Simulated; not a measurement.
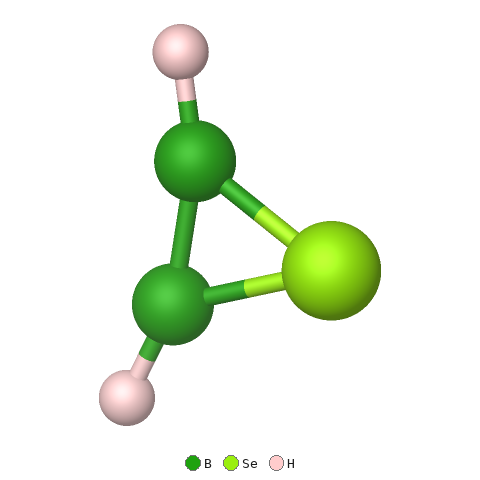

The geometry was computed by an optimisation with PBE0-D4/def2-TZVP. No frequency run is at hand to confirm it as a minimum.

Give the structural formula.

SMILES: B1B[Se]1

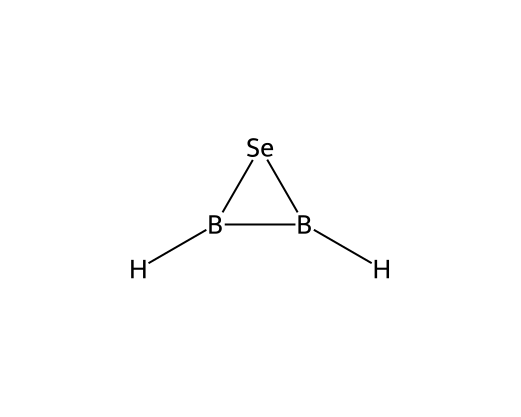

Timing: the PBE0-D4/def2-TZVP relaxation behind this (5 atoms in its input) took 3.7 s of wall time on 2 threads of AMD EPYC 9B45. The host was shared, and the program was a development build.
